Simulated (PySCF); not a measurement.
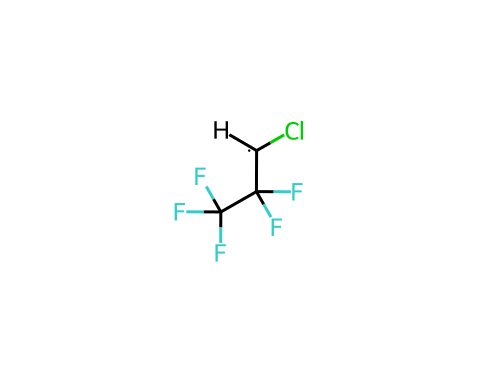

Charge 0, doublet. The computed structure is the end point of a GFN2-xTB optimisation. No frequency run is at hand to confirm it as a minimum. Properties computed with UKS B3LYP, pcH-1 on C Cl F H, non-relativistic (PySCF 2.14.0).

Predict the main results.

The species is C3HClF5 (`FC(F)(F)C(F)(F)[CH]Cl`).
- ⟨S²⟩ of the determinant: 0.754
- isotropic g value: 2.00669

Run time: the PySCF run behind this (10 atoms in its input) took 86 s on one thread of Arm Neoverse V1, with a peak memory of 0.89 GiB. The host was shared, so the time is rough.
